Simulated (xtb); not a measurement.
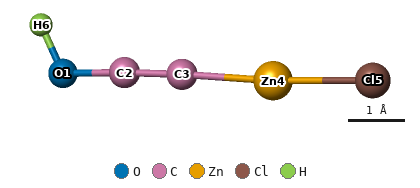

Fig. 1: The input geometry (ball-and-stick view, seen at a tilt; atoms are numbered from 1 in the order of the input). Sticks mark near contacts.

C$_{2}$HClOZn: geometry relaxation (part 1 of 3)

System: C$_{2}$HClOZn, SMILES OC#[C][Zn][Cl].
Method: GFN2-xTB (xtb 6.7.1).

The geometry comes from this level: GFN2-xTB.

Log
```
* xtb version 6.7.1
   ID    Z sym.   atoms
    1    8 O      1
    2    6 C      2, 3
    3   30 Zn     4
    4   17 Cl     5
    5    1 H      6

           -------------------------------------------------
          |                Calculation Setup                |
           -------------------------------------------------

          program call               : xtb mol.xyz --ohess vtight --input input.inp
          coordinate file            : mol.xyz
          omp threads                :                     1

           -------------------------------------------------
          |                 G F N 2 - x T B                 |
           -------------------------------------------------

      * Hamiltonian:
        H0-scaling (s, p, d)           1.850000    2.230000    2.230000
        zeta-weighting                 0.500000
      * Dispersion:
        s8                             2.700000
        a1                             0.520000
        a2                             5.000000
        s9                             5.000000
      * Repulsion:
        kExp                           1.500000    1.000000
        rExp                           1.000000
      * Coulomb:
        alpha                          2.000000
        third order                    shell-resolved
        anisotropic                    true
        a3                             3.000000
        a5                             4.000000
        cn-shift                       1.200000
        cn-exp                         4.000000
        max-rad                        5.000000

          ...................................................
          :                      SETUP                      :
          :.................................................:
          :  # basis functions                  27          :
          :  # atomic orbitals                  26          :
          :  # shells                           12          :
          :  # electrons                        24          :
          :  max. iterations                   250          :
          :  Hamiltonian                  GFN2-xTB          :
          :  restarted?                      false          :
          :  GBSA solvation                  false          :
          :  PC potential                    false          :
          :  electronic temp.          300.0000000     K    :
          :  accuracy                    1.0000000          :
          :  -> integral cutoff          0.2500000E+02      :
          :  -> integral neglect         0.1000000E-07      :
          :  -> SCF convergence          0.1000000E-05 Eh   :
          :  -> wf. convergence          0.1000000E-03 e    :
          :  Broyden damping             0.4000000          :
          :  net charge                          0          :
          :  unpaired electrons                  0          :
          ...................................................

 iter      E             dE          RMSdq      gap      omega  full diag
   1    -13.9734859 -0.139735E+02  0.157E+01    4.22       0.0  T
   2    -13.9823290 -0.884310E-02  0.803E+00    5.87       1.0  T
   3    -13.8346142  0.147715E+00  0.639E+00    4.35       1.0  T
   4    -14.0500316 -0.215417E+00  0.149E+00    5.00       1.0  T
   5    -14.0560184 -0.598678E-02  0.542E-01    5.34       1.0  T
   6    -14.0576340 -0.161562E-02  0.199E-01    5.23       1.0  T
   7    -14.0576961 -0.620872E-04  0.538E-02    5.25       1.0  T
   8    -14.0577077 -0.116561E-04  0.153E-02    5.24       2.7  T
   9    -14.0577079 -0.173803E-06  0.609E-03    5.24       6.7  T
  10    -14.0577081 -0.162255E-06  0.206E-03    5.24      19.8  T
  11    -14.0577081 -0.434860E-08  0.656E-04    5.24      62.2  T
  12    -14.0577081 -0.103467E-08  0.436E-04    5.24      93.7  T

   *** convergence criteria satisfied after 12 iterations ***

         #    Occupation            Energy/Eh            Energy/eV
      -------------------------------------------------------------
         1        2.0000           -1.0402405             -28.3064
       ...           ...                  ...                  ...
         6        2.0000           -0.5508289             -14.9888
         7        2.0000           -0.5263110             -14.3217
         8        2.0000           -0.4365003             -11.8778
         9        2.0000           -0.4264152             -11.6033
        10        2.0000           -0.4235964             -11.5266
        11        2.0000           -0.4207444             -11.4490
        12        2.0000           -0.4135391             -11.2530 (HOMO)
        13                         -0.2210294              -6.0145 (LUMO)
        14                         -0.1932843              -5.2595
        15                         -0.1782938              -4.8516
        16                         -0.0610393              -1.6610
        17                         -0.0583496              -1.5878
       ...                                ...                  ...
        26                          1.2542269              34.1293
      -------------------------------------------------------------
                  HL-Gap            0.1925097 Eh            5.2385 eV
             Fermi-level           -0.3172843 Eh           -8.6337 eV

 SCC (total)                   0 d,  0 h,  0 min,  0.008 sec
 SCC setup                      ...        0 min,  0.000 sec (  1.331%)
 Dispersion                     ...        0 min,  0.000 sec (  0.555%)
 classical contributions        ...        0 min,  0.000 sec (  0.223%)
 integral evaluation            ...        0 min,  0.001 sec ( 15.194%)
 iterations                     ...        0 min,  0.004 sec ( 58.695%)
 molecular gradient             ...        0 min,  0.002 sec ( 22.291%)
 printout                       ...        0 min,  0.000 sec (  1.466%)

         :::::::::::::::::::::::::::::::::::::::::::::::::::::
         ::                     SUMMARY                     ::
         :::::::::::::::::::::::::::::::::::::::::::::::::::::
         :: total energy             -13.904969988301 Eh    ::
         :: gradient norm              0.000822967198 Eh/a0 ::
         :: HOMO-LUMO gap              5.238455625448 eV    ::
         ::.................................................::
         :: SCC energy               -14.057718828517 Eh    ::
         :: -> isotropic ES            0.069321417143 Eh    ::
         :: -> anisotropic ES          0.006351779066 Eh    ::
         :: -> anisotropic XC          0.001586248163 Eh    ::
         :: -> dispersion             -0.003163684542 Eh    ::
         :: repulsion energy           0.152748840216 Eh    ::
         :: add. restraining           0.000000000000 Eh    ::
         :: total charge               0.000000000000 e     ::
         :::::::::::::::::::::::::::::::::::::::::::::::::::::

      -----------------------------------------------------------
     |                   =====================                   |
     |                        A N C O P T                        |
     |                   =====================                   |
     |               Approximate Normal Coordinate               |
     |                Rational Function Optimizer                |
      -----------------------------------------------------------
      -----------------------------------------------------------
     |                   =====================                   |
     |                        A N C O P T                        |
     |                   =====================                   |
     |               Approximate Normal Coordinate               |
     |                Rational Function Optimizer                |
      -----------------------------------------------------------

          ...................................................
          :                      SETUP                      :
          :.................................................:
          :   optimization level         verytight          :
          :   max. optcycles                   200          :
          :   ANC micro-cycles                  20          :
          :   degrees of freedom                12          :
          :.................................................:
          :   RF solver                   davidson          :
          :   write xtbopt.log                true          :
          :   linear?                        false          :
          :   energy convergence         0.1000000E-06 Eh   :
          :   grad. convergence          0.2000000E-03 Eh/α :
          :   maxmium RF displ.          1.0000000          :
          :   Hlow (freq-cutoff)         0.1000000E-01      :
          :   Hmax (freq-cutoff)         5.0000000          :
          :   S6 in model hess.         20.0000000          :
          ...................................................

generating ANC from exact Hessian ...
Using Lindh-Hessian (1995)
 Shifting diagonal of input Hessian by    1.0412721979463914E-002
 Lowest  eigenvalues of input Hessian
    0.010000    0.000000    0.000000    0.000000    0.000000    0.000000
    0.000000    0.010664    0.010779    0.017053    0.060765    0.106362
    0.229417    0.470988    0.700569    1.138056    1.427647    2.674455
 Highest eigenvalues
    0.229417    0.470988    0.700569    1.138056    1.427647    2.674455

........................................................................
.............................. CYCLE    1 ..............................
........................................................................

 iter      E             dE          RMSdq      gap      omega  full diag
   1    -14.0577081 -0.140577E+02  0.241E-04    5.24       0.0  T
   2    -14.0577081 -0.709601E-10  0.170E-04    5.24     240.5  T
   3    -14.0577081 -0.694698E-10  0.129E-04    5.24     316.1  T
     SCC iter.                  ...        0 min,  0.001 sec
     gradient                   ...        0 min,  0.001 sec
 * total energy  :   -13.9049700 Eh     change       -0.2744471E-09 Eh
   gradient norm :     0.0008216 Eh/α   predicted     0.0000000E+00 (-100.00%)
   displ. norm   :     0.0213882 α      lambda       -0.3218475E-05
   maximum displ.:     0.0131037 α      in ANC's #2, #1, #3, ...

........................................................................
.............................. CYCLE    2 ..............................
........................................................................

 iter      E             dE          RMSdq      gap      omega  full diag
   1    -14.0575302 -0.140575E+02  0.805E-02    5.23       0.0  T
   2    -14.0575302  0.444157E-07  0.482E-02    5.23       1.0  T
   3    -14.0575251  0.504606E-05  0.269E-02    5.23       1.5  T
   4    -14.0575305 -0.534866E-05  0.250E-03    5.23      16.3  T
   5    -14.0575305 -0.370280E-07  0.116E-03    5.23      35.3  T
   6    -14.0575305 -0.388434E-08  0.607E-04    5.23      67.3  T
   7    -14.0575305 -0.374063E-09  0.304E-04    5.23     134.5  T
     SCC iter.                  ...        0 min,  0.001 sec
     gradient                   ...        0 min,  0.001 sec
 * total energy  :   -13.9049647 Eh     change        0.5251576E-05 Eh
   gradient norm :     0.0009127 Eh/α   predicted    -0.1610303E-05 (-130.66%)
   displ. norm   :     0.0190476 α      lambda       -0.9977034E-05
   maximum displ.:     0.0152178 α      in ANC's #1, #2, #3, ...

........................................................................
.............................. CYCLE    3 ..............................
........................................................................

 iter      E             dE          RMSdq      gap      omega  full diag
   1    -14.0574644 -0.140575E+02  0.780E-02    5.23       0.0  T
   2    -14.0574645 -0.449071E-07  0.462E-02    5.23       1.0  T
   3    -14.0574638  0.679994E-06  0.873E-03    5.22       4.7  T
   4    -14.0574645 -0.720704E-06  0.204E-03    5.23      20.0  T
   5    -14.0574645 -0.207770E-07  0.849E-04    5.23      48.1  T
   6    -14.0574645 -0.235807E-08  0.378E-04    5.23     108.1  T
     SCC iter.                  ...        0 min,  0.001 sec
     gradient                   ...        0 min,  0.001 sec
 * total energy  :   -13.9049717 Eh     change       -0.6950048E-05 Eh
   gradient norm :     0.0006409 Eh/α   predicted    -0.4987402E-05 ( -28.24%)
   displ. norm   :     0.0049309 α      lambda       -0.6245846E-06
   maximum displ.:     0.0027247 α      in ANC's #4, #2, #1, ...

........................................................................
.............................. CYCLE    4 ..............................
........................................................................
```

Time and hardware: the xtb run behind this (6 atoms in its input) took 0.24 s of wall time on one thread of Intel Xeon Platinum 8259CL (Skylake/Cascade Lake). The command was `xtb mol.xyz --ohess vtight --input input.inp > xtb.out 2> xtb.err`. The host was shared, so the time is rough.
